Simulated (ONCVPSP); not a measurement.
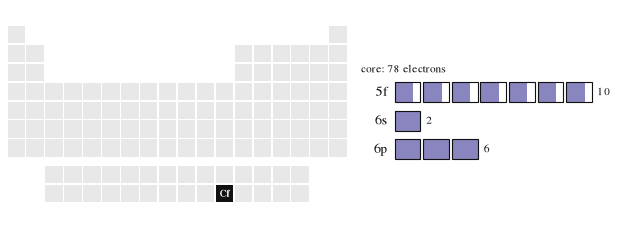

Left, the place of californium in the periodic table; right, the valence shells of the reference configuration: a box for each of the 2l + 1 orbitals, shaded by the share of the shell that is filled, with the electron count at the right. The shells are those of the unaltered input.

## Run report: Cf, pseudopotential generation

- system: californium (Cf, Z = 98), core [Xe] 4f14 5d10, reference valence 5f10 6s2 6p6 (an ion of charge +2), valence charge 20. (This line and the method describe the unaltered input from which the odd one was made.)
- method: ONCV potential, LDA (Perdew-Wang 92), scalar-relativistic, made with ONCVPSP 4.0.1

### What the run reported

- outcome: generated, with a ghost state
- ghost flags of the generator: 3 GHOST(-), 1 GHOST(+)
- largest excitation error printed: 97 meV
- hardware: 1 CPU thread, shared host
- wall time: 6.4 s

### What is odd here

This input holds a deliberate oddity: model core set to icmod 3, fcfact 4.00, rcfact 0.30. The program ran to the end. The all-electron atom is untouched: its total energy equals that from the unaltered input (−32929.0219 Ha). The pseudo-atom's total energy moves by +1.4 Ha, so the potential, or the configuration in which it is tested, is another one. The unaltered input has a GHOST(-) flag too. The potential has a bound ghost state, so it can't be used as it stands. Warnings of the program, in the generation or the tests: wellstate: moderately localized bound state found for n= 6 l= 2; wellstate: moderately localized bound state found for n= 7 l= 0.

### Input file
```
# ATOM AND REFERENCE CONFIGURATION
# atsym  z   nc   nv     iexc    psfile
  Cf 98.00   13    3  -001012      upf
#
#   n    l    f
    1    0    2.00
    2    0    2.00
    2    1    6.00
    3    0    2.00
    3    1    6.00
    3    2   10.00
    4    0    2.00
    4    1    6.00
    4    2   10.00
    4    3   14.00
    5    0    2.00
    5    1    6.00
    5    2   10.00
    5    3   10.00
    6    0    2.00
    6    1    6.00
#
# PSEUDOPOTENTIAL AND OPTIMIZATION
# lmax
    3
#
#   l,   rc,      ep,       ncon, nbas, qcut
    0    2.00    0.00    4    8    7.20
    1    2.55    0.00    4    7    6.60
    2    2.05    0.11    4    7    5.40
    3    1.45    0.00    4    9   10.40
#
# LOCAL POTENTIAL
# lloc, lpopt,  rc(5),   dvloc0
    4    5    0.95    0.00
#
# VANDERBILT-KLEINMAN-BYLANDER PROJECTORs
# l, nproj, debl
    0    3    3.40
    1    1    1.80
    2    1    3.60
    3    1    2.70
#
# MODEL CORE CHARGE
# icmod, fcfact, rcfact
    3    4.00    0.30
#
# LOG DERIVATIVE ANALYSIS
# epsh1, epsh2, depsh
   -4.00    5.00    0.02
#
# OUTPUT GRID
# rlmax, drl
    6.00    0.01
#
# TEST CONFIGURATIONS
# ncnf
    4
# nvcnf
#   n    l    f
    4
    5    3   10.00
    6    0    2.00
    6    1    6.00
    7    0    2.00
#
    4
    5    3   10.00
    6    0    2.00
    6    1    6.00
    7    0    1.00
#
    3
    5    3    9.00
    6    0    2.00
    6    1    6.00
#
    4
    5    3   10.00
    6    0    1.00
    6    1    6.00
    7    0    2.00
#
```

Command:
```bash
oncvpsp.x < Cf.dat > Cf.out
```

### Log (extracts)
```
ONCVPSP  (Optimized Norm-Conservinng Vanderbilt PSeudopotential)
scalar-relativistic version 4.0.1

#   n    l    f        energy (Ha)
    1    0    2.00    -4.9887739E+03
    2    0    2.00    -9.5650116E+02
    2    1    6.00    -7.7452521E+02
    3    0    2.00    -2.4665113E+02
    3    1    6.00    -1.9694289E+02
    3    2   10.00    -1.5826048E+02
    4    0    2.00    -6.5442239E+01
    4    1    6.00    -4.9267165E+01
    4    2   10.00    -3.4552722E+01
    4    3   14.00    -1.9470511E+01
    5    0    2.00    -1.5325053E+01
    5    1    6.00    -1.0160878E+01
    5    2   10.00    -5.1744155E+00
    5    3   10.00    -6.8314686E-01
    6    0    2.00    -2.6113548E+00
    6    1    6.00    -1.4242438E+00

Reference configufation results
  iterations    27
  all-electron total energy (Ha)   -3.29290219D+04

Begin loop to  construct optimized pseudo wave functions
and semi-local pseudopoentials for all angular momenta

WARNING wellstate: moderately localized bound state found for n= 7 l=  0
WARNING scattering state with energy  0.05000000
WARNING will be used for the first projector

   Wellstate for l =  0  n =  8
     eigenvalue =   0.0500
     asymptotic potential =   0.5500
     half-point radius =  5.5056

   Wellstate for l =  0  n =  9
     eigenvalue =   3.4500
     asymptotic potential =   3.9500
     half-point radius =  3.2212

Calculating optimized projector #   1

 for l=   0

    Fraction of norm inside rc  0.939122
    Optimizing pswf for qcut=   7.20 a_B^-1,  ecut=  25.93 Ha
    Residual kinetic energy error=  9.86D-08 Ha

    Energy error per electron        Cutoff
         Ha          eV             Ha
         0.01000     0.27211       12.96
         0.00100     0.02721       16.58
         0.00010     0.00272       19.45
         0.00001     0.00027       21.87

Calculating optimized projector #   2

 for l=   0

    Fraction of norm inside rc  0.058054
    Optimizing pswf for qcut=   7.20 a_B^-1,  ecut=  25.93 Ha
    Residual kinetic energy error=  1.62D-07 Ha

    Energy error per electron        Cutoff
         Ha          eV             Ha
         0.01000     0.27211       10.85
         0.00100     0.02721       15.49
         0.00010     0.00272       18.94
         0.00001     0.00027       21.84

Calculating optimized projector #   3

 for l=   0

    Fraction of norm inside rc  0.084685
    Optimizing pswf for qcut=   7.20 a_B^-1,  ecut=  25.93 Ha
    Residual kinetic energy error=  8.14D-06 Ha

    Energy error per electron        Cutoff
         Ha          eV             Ha
         0.01000     0.27211       14.88
         0.00100     0.02721       19.67
         0.00010     0.00272       23.02
         0.00001     0.00027       26.65

Calculating optimized projector #   1

 for l=   1

    Fraction of norm inside rc  0.933223
    Optimizing pswf for qcut=   6.60 a_B^-1,  ecut=  21.79 Ha
    Residual kinetic energy error=  2.59D-08 Ha

    Energy error per electron        Cutoff
         Ha          eV             Ha
         0.01000     0.27211        4.55
         0.00100     0.02721        9.81
         0.00010     0.00272       13.62
         0.00001     0.00027       16.23

WARNING wellstate: moderately localized bound state found for n= 6 l=  2
WARNING scattering state with energy  0.05000000
WARNING will be used for the first projector

   Wellstate for l =  2  n =  7
     eigenvalue =   0.0500
     asymptotic potential =   0.5500
     half-point radius =  5.6318

Calculating optimized projector #   1

 for l=   2

    Fraction of norm inside rc  0.138559
    Optimizing pswf for qcut=   5.40 a_B^-1,  ecut=  14.61 Ha
    Residual kinetic energy error=  2.96D-05 Ha

    Energy error per electron        Cutoff
         Ha          eV             Ha
         0.01000     0.27211        4.29
         0.00100     0.02721        5.98
         0.00010     0.00272       12.46
         0.00001     0.00027       23.84

Calculating optimized projector #   1

 for l=   3

    Fraction of norm inside rc  0.756450
    Optimizing pswf for qcut=  10.41 a_B^-1,  ecut=  54.14 Ha
    Residual kinetic energy error=  9.61D-05 Ha

    Energy error per electron        Cutoff
         Ha          eV             Ha
         0.01000     0.27211       41.71
         0.00100     0.02721       48.17
         0.00010     0.00272       54.41
         0.00001     0.00027      156.06

Construct Vanderbilt / Kleinmman-Bylander projectors

B matrix Hermiticity error, ll=   0
   1   2   -3.0064E-04
   1   3    7.5281E-04
   2   3    1.6395E-04

  Orthonormal projector coefficients  1.9046E+01  6.8655E+00  4.2143E-01

Model core correction analysis
  based on d2Exc/dn_idn_j

d2excae - all-electron derivatives

   -1.463466D-02   -1.411653D-02   -1.090995D-02
   -1.411644D-02   -1.936248D-02   -1.582181D-02
   -1.090981D-02   -1.582175D-02   -1.818803D-02

d2excps - pseudofunction derivatives with no core correction

   -2.664700D-02   -2.242156D-02   -1.574239D-02
   -2.242160D-02   -2.346173D-02   -1.832372D-02
   -1.574238D-02   -1.832373D-02   -1.891040D-02

rms 2nd derivative error    6.313978E-03

rmatch, rhocmatch    0.9472   17.1243

Teter function model core charge with specified parameters

d2excps - pseudofunction derivatives with core correction

   -2.664413D-02   -2.241651D-02   -1.573943D-02
   -2.241655D-02   -2.344848D-02   -1.831642D-02
   -1.573942D-02   -1.831643D-02   -1.890628D-02

rms 2nd derivative error    6.309741E-03

Pseudoatom total energy -124.997183

Diagnostic tests using Vanderbilt-Kleinman-Bylander pseudopotentials
  1 or more projectors used as specified by nproj input data

   l    rcore       rmatch      e in        delta e   norm test  slope test

   0   2.0007666   2.0615142  -2.6113548   0.0000024   1.0002004   1.0001955
   0   2.0007666   2.0615142   0.0500000   0.0000219   1.0002801   1.0002801
run_diag: lschvkbbe ERROR   3   2   0  60  3.45000000E+00  3.05500000E+00
   0   2.0007666   2.0615142   3.4500000  -0.3950000   0.0455631   0.0733048

   1   2.5568993   2.6345323  -1.4242438  -0.0000003   0.9999985   0.9999995

   2   2.0615142   2.1241062   0.0500000   0.0000049   1.0000026   1.0000026

   3   1.4571472   1.5013894  -0.6831469   0.0000037   1.0000054   0.9999983

 Testing for bound ghosts
   n   l    E NL Schr. Eq   E Basis Diag.   E Cutoff

       0                      -18.351714     87.65  WARNING - GHOST(-)
   1   0       -2.611352       -2.611350     87.65

       1                       -8.321990     23.93  WARNING - GHOST(-)
   2   1       -1.424244       -1.424227     23.93

       2                       -2.389410     43.55  WARNING - GHOST(-)
   3   2       -0.490125       -0.484696     43.55

   4   3       -0.683143       -0.681442    183.17

 Testing for highly-localized positive-energy ghosts
       l    <radius>/rc     E Basis Diag.   E Cutoff

       3        0.548270        0.251560    183.17  WARNING - GHOST(+)

Test configuration 0

   n   l     f        eae           eps        diff
   1   0  2.0000-4988.77393814
   2   0  2.0000 -956.50115726
   2   1  6.0000 -774.52521317
   3   0  2.0000 -246.65112922
   3   1  6.0000 -196.94288961
   3   2 10.0000 -158.26048264
   4   0  2.0000  -65.44223947
   4   1  6.0000  -49.26716478
   4   2 10.0000  -34.55272214
   4   3 14.0000  -19.47051077
   5   0  2.0000  -15.32505292
   5   1  6.0000  -10.16087819
   5   2 10.0000   -5.17441547
   5   3 10.0000   -0.68314686   -0.68314318    3.68D-06
   6   0  2.0000   -2.61135478   -2.61135237    2.42D-06
   6   1  6.0000   -1.42424379   -1.42424412   -3.26D-07

    Total energies and differences
      AE_ref= -3.29290219D+04  AE_tst= -3.29290219D+04  dif=  0.00D+00
      PS_ref= -1.24997183D+02  PS_tst= -1.24997183D+02  dif= -6.54D-13
      PSP excitation error=  6.54D-13

Test configuration 1

   n   l     f        eae           eps        diff
   1   0  2.0000-4988.24427370
   2   0  2.0000 -955.97399825
   2   1  6.0000 -773.99801499
   3   0  2.0000 -246.12617469
   3   1  6.0000 -196.41795177
   3   2 10.0000 -157.73547377
   4   0  2.0000  -64.91692503
   4   1  6.0000  -48.74178755
   4   2 10.0000  -34.02735874
   4   3 14.0000  -18.94539138
   5   0  2.0000  -14.79947996
   5   1  6.0000   -9.63480841
   5   2 10.0000   -4.64736693
   5   3 10.0000   -0.15529424   -0.15510342    1.91D-04
   6   0  2.0000   -2.07899644   -2.07934298   -3.47D-04
   6   1  6.0000   -0.89475169   -0.89520653   -4.55D-04
   7   0  2.0000   -0.15345125   -0.15346159   -1.03D-05

    Total energies and differences
      AE_ref= -3.29290219D+04  AE_tst= -3.29297364D+04  dif= -7.15D-01
      PS_ref= -1.24997183D+02  PS_tst= -1.25712282D+02  dif= -7.15D-01
      PSP excitation error=  5.42D-04

Test configuration 2

   n   l     f        eae           eps        diff
   1   0  2.0000-4988.49086426
   2   0  2.0000 -956.21962783
   2   1  6.0000 -774.24366200
   3   0  2.0000 -246.37094588
   3   1  6.0000 -196.66271722
   3   2 10.0000 -157.98026678
   4   0  2.0000  -65.16184753
   4   1  6.0000  -48.98673719
   4   2 10.0000  -34.27230433
   4   3 14.0000  -19.19024071
   5   0  2.0000  -15.04453993
   5   1  6.0000   -9.88007888
   5   2 10.0000   -4.89305227
   5   3 10.0000   -0.40153755   -0.40143581    1.02D-04
   6   0  2.0000   -2.32705449   -2.32727071   -2.16D-04
   6   1  6.0000   -1.14213098   -1.14240818   -2.77D-04
   7   0  1.0000   -0.35506719   -0.35507596   -8.77D-06

    Total energies and differences
      AE_ref= -3.29290219D+04  AE_tst= -3.29294845D+04  dif= -4.63D-01
      PS_ref= -1.24997183D+02  PS_tst= -1.25460120D+02  dif= -4.63D-01
      PSP excitation error=  3.39D-04

Test configuration 3

   n   l     f        eae           eps        diff
   1   0  2.0000-4989.34518343
   2   0  2.0000 -957.08118788
   2   1  6.0000 -775.10480891
   3   0  2.0000 -247.24028889
   3   1  6.0000 -197.53206112
   3   2 10.0000 -158.84934925
   4   0  2.0000  -66.02967759
   4   1  6.0000  -49.85419632
   4   2 10.0000  -35.13972149
   4   3 14.0000  -20.05854750
   5   0  2.0000  -15.90903342
   5   1  6.0000  -10.74139024
   5   2 10.0000   -5.74759962
   5   3  9.0000   -1.21685107   -1.21243788    4.41D-03
   6   0  2.0000   -3.13000655   -3.12923388    7.73D-04
   6   1  6.0000   -1.90110024   -1.90243328   -1.33D-03

    Total energies and differences
      AE_ref= -3.29290219D+04  AE_tst= -3.29280756D+04  dif=  9.46D-01
      PS_ref= -1.24997183D+02  PS_tst= -1.24054456D+02  dif=  9.43D-01
      PSP excitation error=  3.57D-03

Test configuration 4

   n   l     f        eae           eps        diff
   1   0  2.0000-4988.71383354
   2   0  2.0000 -956.43040821
   2   1  6.0000 -774.45459316
   3   0  2.0000 -246.57235284
   3   1  6.0000 -196.86405628
   3   2 10.0000 -158.18180531
   4   0  2.0000  -65.36480608
   4   1  6.0000  -49.18991025
   4   2 10.0000  -34.47535505
   4   3 14.0000  -19.39225624
   5   0  2.0000  -15.24702889
   5   1  6.0000  -10.08337714
   5   2 10.0000   -5.09644762
   5   3 10.0000   -0.58658501   -0.58644357    1.41D-04
   6   0  1.0000   -2.50913174   -2.50752511    1.61D-03
   6   1  6.0000   -1.29457978   -1.29450938    7.04D-05
   7   0  2.0000   -0.40751966   -0.40739249    1.27D-04

    Total energies and differences
      AE_ref= -3.29290219D+04  AE_tst= -3.29274510D+04  dif=  1.57D+00
      PS_ref= -1.24997183D+02  PS_tst= -1.23424597D+02  dif=  1.57D+00
      PSP excitation error= -1.76D-03
```
